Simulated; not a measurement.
# Calculations on C$_{2}$H$_{4}$N

### Relaxation

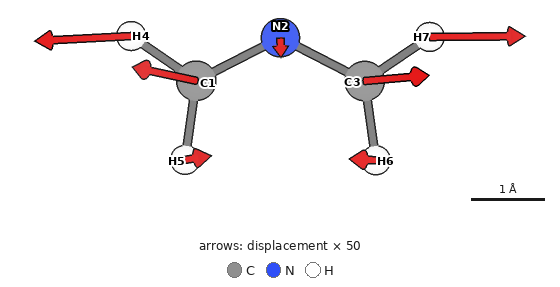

This is a relaxation of C$_{2}$H$_{4}$N (charge −1). The starting structure is drawn; red arrows show the displacements, 50 times their true length. The two geometries are superimposed by the best rigid fit.

A ball-and-stick model, seen face on.

The run was meant to prepare an end point of a later path (torsion) calculation, from a guessed geometry; whether the relaxed structure still is that end point isn't judged here.

Level of theory: RKS CAM-B3LYP-D4/6-31G*.

Input file:
```yaml
crystal:
  periodic: [false, false, false]
  atoms:
    - { symbol: C, position_ang: [-0.94475, -0.14529, -0.65906] }
    - { symbol: "N", position_ang: [-0.32876, -0.28232, 0.48215] }
    - { symbol: C, position_ang: [0.89265, 0.09802, 0.73574] }
    - { symbol: H, position_ang: [-1.97871, -0.47288, -0.73067] }
    - { symbol: H, position_ang: [-0.51663, 0.32732, -1.56073] }
    - { symbol: H, position_ang: [1.57267, 0.57982, 0.01118] }
    - { symbol: H, position_ang: [1.30354, -0.10468, 1.72139] }
total_charge: -1
basis:
  gaussian: { orbitals: "6-31G*" }
hamiltonian:
  xc: cam_b3lyp
  dispersion: d4
relax:
  f_tol: 0.015
  max_steps: 40
```

Command:
```bash
dft run input.yaml --threads 1 --pin off --max-ram 2048MiB --backend cpu --events-out ev --progress --plain --runs-dir out
```

### What did the optimiser do to the structure, and how much energy did it gain?

The largest move after the best rigid fit is that of H4, 0.028 Å. By element the largest moves are H 0.028 Å, C 0.023 Å, N 0.006 Å. Some distances before and after: C1–N2 1.304 → 1.317 Å, C1–H4 1.087 → 1.092 Å. Bond angles that change, for instance: N2–C1–H5 125.2° → 123.2°. After 4 geometry steps the energy has fallen by 2.35 kJ/mol. Largest force component: 0.83 eV/Å at the start, 0.006 eV/Å at the end.

Limits of the set-up: the basis has no diffuse functions, which an anion needs.

### Relaxation

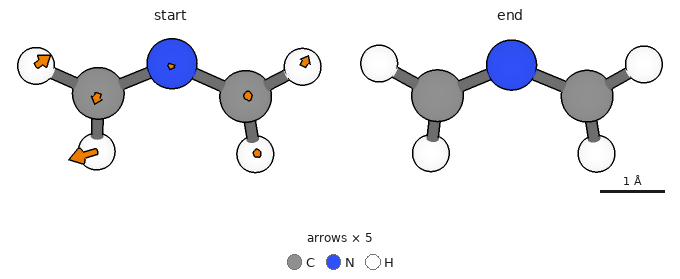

The structure of C$_{2}$H$_{4}$N (charge −1) before (left) and after (right) a relaxation, at one scale. The orange arrows give the displacements, magnified 5 times.

Style: ball-and-stick. Shown at a tilt.

The run was meant to prepare an end point of a later path (torsion) calculation, from a guessed geometry; whether the relaxed structure still is that end point isn't judged here.

These are results of an electronic-structure code, RKS CAM-B3LYP-D4/6-31G*, not measurements. (no spin polarisation; force threshold 0.015 eV/Å; at most 40 steps)

Describe what moved and what it gained.

Answer. An H atom moves most after the best rigid fit: 0.11 Å. Largest moves by element: H 0.11 Å, C 0.04 Å, N 0.02 Å. Some distances before and after: C–H 1.087 → 1.103 Å, C–H 1.104 → 1.091 Å, C–N 1.304 → 1.317 Å. Bond angles that change, for instance: N–C–H 125.2° → 119.5°, N–C–H 118.4° → 123.1°, N–C–H 125.2° → 123.1°. Over 5 geometry steps the energy falls by 0.063 eV. The largest force component goes from 0.8 to 0.0046 eV/Å.

Limits of the set-up: the basis has no diffuse functions, which an anion needs.

### Path

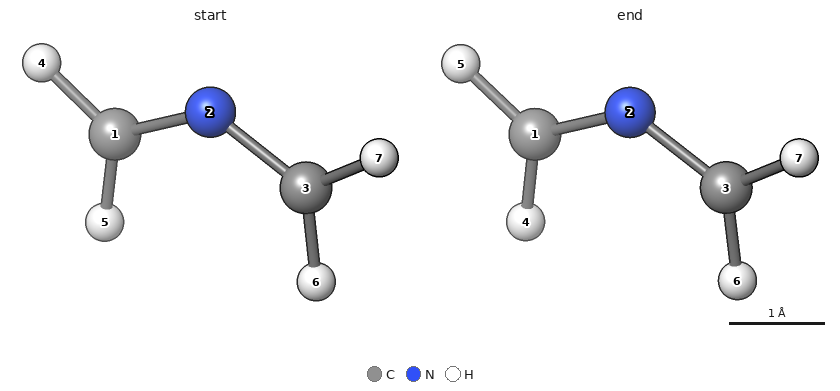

The two relaxed end points of a path for C$_{2}$H$_{4}$N (charge −1). The picture is a ball-and-stick view, seen at a tilt.

Level of theory: RKS CAM-B3LYP-D4/6-31G*.

Set-up: 7 movable images; climbing image; force threshold 0.05 eV/Å; iteration limit 60.

Start:
```xyz
7

C    -0.9651   -0.1362   -0.6640
N    -0.3258   -0.2796    0.4780
C     0.9097    0.0885    0.7453
H    -1.9961   -0.4844   -0.7501
H    -0.5123    0.3308   -1.5545
H     1.5678    0.5749    0.0059
H     1.3218   -0.0942    1.7394
```

End:
```xyz
7

C    -0.9655   -0.1342   -0.6631
N    -0.3268   -0.2793    0.4790
C     0.9097    0.0866    0.7450
H    -0.5096    0.3294   -1.5539
H    -1.9957   -0.4833   -0.7514
H     1.5663    0.5740    0.0050
H     1.3217   -0.0933    1.7395
```

**What barrier does the band find between them, and by what path?**

The barrier is about 27.8 kcal/mol in both directions, with image 4 at the top; the ends have the same energy. The motion is a rotation about the C1–N2 bond by about 180°. No bond forms or breaks between the ends. Among the angles between lasting bonds that change up to the highest image: N2–C1–H5 123.2° → 100.7°, H4–C1–H5 117.3° → 98.4°. The band converged in 13 iterations. The largest component of the band force went from 55 to 0.045 eV/Å. The climbing image converged on the top of the path. Its vibrational analysis gives one imaginary mode (450i cm⁻¹), as a transition state must have.

Energies of the converged images:

```tsv
image	path (Å)	E (kcal/mol)
0	0.00	0.0
1	0.43	3.5
2	0.86	13.9
3	1.29	24.4
4	1.72	27.8
5	2.15	24.5
6	2.57	13.9
7	3.00	3.6
8	3.43	0.0
```

The geometry at the top of the path:

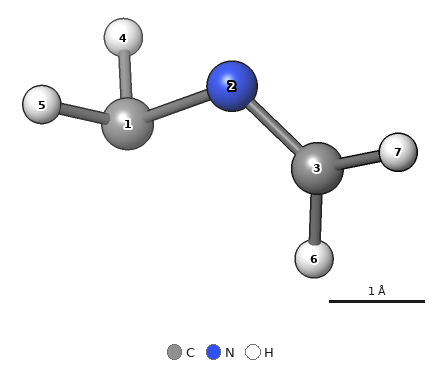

Limits of the set-up: the basis has no diffuse functions, which an anion needs.

Wall times: CAM-B3LYP-D4/6-31G* relaxation (2 runs, 7 atoms), 4.7 to 5.6 s each; CAM-B3LYP-D4/6-31G* vibrational analysis, 26 s; CAM-B3LYP-D4/6-31G* path search (7 atoms), 78 s. They ran on one thread of AMD EPYC 9R45 (Zen 5). This isn't a like-for-like benchmark. The hosts were shared with other jobs. The program was a development build.
